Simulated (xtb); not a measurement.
**CH9Ge2N (SMILES C[NH][GeH2][GeH3]) at GFN1-xTB**

Aim: the vertical singlet–triplet gap of CH9Ge2N at GFN1-xTB, from 2 runs. 

The results are computed with xtb 6.7.1.

10 further runs of the same task are left out: 10 set aside as unsound or not needed.

**1. The system as given**

CH9Ge2N: 13 atoms, total charge 0, spin state singlet. SMILES: `C[NH][GeH2][GeH3]`. The shape comes from GFN2-xTB, which is rough for such elements, and wasn't checked as a minimum. This is one conformer, not always the lowest.

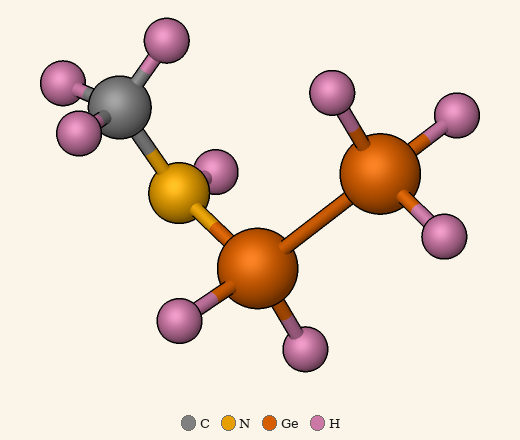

The structure, seen from a chosen angle (carbon grey, nitrogen amber, germanium orange, hydrogen pink).

**2. Energy and forces at GFN1-xTB**

struc.tmol reads:

```
$coord
     -1.213034096659      3.267090805082     -1.384129899982  c
     -0.953404624396      2.401123808472      1.209122363581  n
      1.280062682299     -0.134529602812      1.909568248934  ge
      0.739846675052     -3.982427732298     -0.446655666817  ge
     -2.214192100224      1.925744304561     -2.609296038361  h
     -2.219029799103      5.066393534644     -1.422812593753  h
      0.674896788149      3.561491238037     -2.157972748016  h
     -2.680444226953      2.178155023027      2.004413603129  h
      1.050215293761     -0.473981106579      4.729341983056  h
      3.824541114585      1.044772882522      1.380331550472  h
      0.947716548761     -3.625836412581     -3.257358715540  h
     -1.815705552324     -5.177566122556     -0.101610573721  h
      2.578550194313     -6.050430619521      0.147096281541  h
$end
```

Launch:

```console
$ xtb struc.tmol --gfn 1 --grad > out.txt 2> xtb.err
```

The log of the run:

```text
* xtb version 6.7.1
[...]
          :  # basis functions                  46          :
[...]
          :  # electrons                        26          :
[...]
          :  Hamiltonian                  GFN1-xTB          :
[...]
          :  net charge                          0          :
          :  unpaired electrons                  0          :
[...]
   *** convergence criteria satisfied after 12 iterations ***
[...]
         ::                     SUMMARY                     ::
         :::::::::::::::::::::::::::::::::::::::::::::::::::::
         :: total energy             -13.489740105041 Eh    ::
         :: gradient norm              0.023648978379 Eh/a0 ::
         :: HOMO-LUMO gap              3.400043353161 eV    ::
         ::.................................................::
         :: SCC energy               -13.610137765928 Eh    ::
         :: -> electrostatic           0.049384862632 Eh    ::
         :: repulsion energy           0.124795364204 Eh    ::
         :: dispersion energy         -0.004397703316 Eh    ::
         :: halogen bond corr.         0.000000000000 Eh    ::
         :: add. restraining           0.000000000000 Eh    ::
         :: total charge               0.000000000000 e     ::
         :::::::::::::::::::::::::::::::::::::::::::::::::::::
[...]
        13        2.0000           -0.3996902             -10.8761 (HOMO)
        14                         -0.2747409              -7.4761 (LUMO)
[...]
     #   Z sym  total        # sym  WBO       # sym  WBO       # sym  WBO
 ---------------------------------------------------------------------------
     1   6 c    3.980 --     6 h    0.985     2 n    0.985     7 h    0.972
                             5 h    0.963
     2   7 n    3.142 --     3 ge   1.058     1 c    0.985     8 h    0.934
     3  32 ge   4.055 --     2 n    1.058     4 ge   0.967     9 h    0.855
                            10 h    0.851
     4  32 ge   3.925 --     3 ge   0.967    13 h    0.888    11 h    0.876
                            12 h    0.875
     5   1 h    1.007 --     1 c    0.963
     6   1 h    1.014 --     1 c    0.985
     7   1 h    1.007 --     1 c    0.972
     8   1 h    0.964 --     2 n    0.934
     9   1 h    0.998 --     3 ge   0.855
    10   1 h    0.998 --     3 ge   0.851
[...]
          | TOTAL ENERGY              -13.489740105041 Eh   |
          | GRADIENT NORM               0.023648978379 Eh/α |
          | HOMO-LUMO GAP               3.400043353161 eV   |
           -------------------------------------------------
[...]
```

Standard error:

```text
normal termination of xtb
```

It took 0.038 s on 1 thread of Intel Xeon Platinum 8488C (Sapphire Rapids), shared host.

**3. The triplet at the same level**

coord reads:

```
$coord angs
    -0.6419100     1.7288700    -0.7324500  C
    -0.5045200     1.2706200     0.6398400  N
     0.6773800    -0.0711900     1.0105000  Ge
     0.3915100    -2.1074100    -0.2363600  Ge
    -1.1717000     1.0190600    -1.3807800  H
    -1.1742600     2.6810200    -0.7529200  H
     0.3571400     1.8846600    -1.1419500  H
    -1.4184300     1.1526300     1.0606900  H
     0.5557500    -0.2508200     2.5026600  H
     2.0238600     0.5528700     0.7304400  H
     0.5015100    -1.9187100    -1.7237200  H
    -0.9608300    -2.7398500    -0.0537700  H
     1.3645100    -3.2017500     0.0778400  H
$end
```

Launch:

```console
$ xtb coord --grad --gfn1 --uhf 2 | tee coord.out
```

The log of the run:

```text
* xtb version 6.7.1
[...]
[WARNING] Please study the warnings concerning your input carefully
-1- prog_main_parseArguments: The use of '--gfn1' is discouraged, please use '--gfn 1' next time
########################################################################
[...]
          :  # basis functions                  46          :
[...]
          :  # electrons                        26          :
[...]
          :  Hamiltonian                  GFN1-xTB          :
[...]
          :  net charge                          0          :
          :  unpaired electrons                  2          :
[...]
   *** convergence criteria satisfied after 12 iterations ***
[...]
         ::                     SUMMARY                     ::
         :::::::::::::::::::::::::::::::::::::::::::::::::::::
         :: total energy             -13.333028619334 Eh    ::
         :: gradient norm              0.055053710534 Eh/a0 ::
         :: HOMO-LUMO gap              0.177696011749 eV    ::
         ::.................................................::
         :: SCC energy               -13.453426280225 Eh    ::
         :: -> electrostatic           0.024433271408 Eh    ::
         :: repulsion energy           0.124795364208 Eh    ::
         :: dispersion energy         -0.004397703316 Eh    ::
         :: halogen bond corr.         0.000000000000 Eh    ::
         :: add. restraining           0.000000000000 Eh    ::
         :: total charge              -0.000000000000 e     ::
         :::::::::::::::::::::::::::::::::::::::::::::::::::::
[...]
        14        0.9688           -0.2216751              -6.0321 (HOMO)
        15        0.0312           -0.2151449              -5.8544 (LUMO)
[...]
     #   Z sym  total        # sym  WBO       # sym  WBO       # sym  WBO
 ---------------------------------------------------------------------------
     1   6 C    3.965 --     2 N    1.012     7 H    0.982     6 H    0.977
                             5 H    0.956
     2   7 N    3.218 --     1 C    1.012     3 Ge   0.997     8 H    0.954
                             4 Ge   0.122
     3  32 Ge   4.079 --     4 Ge   1.095     2 N    0.997     9 H    0.890
                            10 H    0.879
     4  32 Ge   4.076 --     3 Ge   1.095    12 H    0.900    13 H    0.900
                            11 H    0.898     2 N    0.122
     5   1 H    1.021 --     1 C    0.956
     6   1 H    1.011 --     1 C    0.977
     7   1 H    1.049 --     1 C    0.982
     8   1 H    0.971 --     2 N    0.954
     9   1 H    0.997 --     3 Ge   0.890
[...]
          | TOTAL ENERGY              -13.333028619334 Eh   |
          | GRADIENT NORM               0.055053710534 Eh/α |
          | HOMO-LUMO GAP               0.177696011749 eV   |
           -------------------------------------------------
[...]
```

Standard error:

```text
normal termination of xtb
```

Run time: 0.042 s. Hardware: 1 thread of Intel Xeon Platinum 8488C (Sapphire Rapids), shared host.

**4. Results**

At GFN1-xTB:

| quantity | value |
| --- | --- |
| singlet: total energy | -13.48974 Eh |
| singlet: dipole moment | 1.73 D |
| singlet: HOMO energy | -10.88 eV |
| singlet: LUMO energy | -7.48 eV |
| singlet: HOMO–LUMO gap | 3.40 eV |
| singlet: dispersion energy | -11.55 kJ/mol |
| singlet: largest force on an atom | 0.730 eV/Å |
| triplet: total energy | -13.33303 Eh |
| triplet: dipole moment | 4.65 D |
| triplet: HOMO energy (partly filled) | -6.03 eV |
| triplet: LUMO energy | -5.85 eV |
| triplet: dispersion energy | -11.55 kJ/mol |
| triplet: largest force on an atom | 1.762 eV/Å |
| vertical energy of the triplet above the singlet | 4.264 eV |

In words: The method runs without spin polarisation, so open shells lack the exchange term that lowers high spin: such gaps come out too high and can have the wrong sign. The largest force (singlet) is 0.73 eV/Å: the shape isn't a stationary point for this species at this level. At this shape the triplet lies 4.26 eV (98 kcal/mol) above the singlet. Mulliken charges (singlet) run from -0.44 on N2 to +0.21 on Ge3. Mulliken charges (triplet) run from -0.34 on N2 to +0.20 on H8.
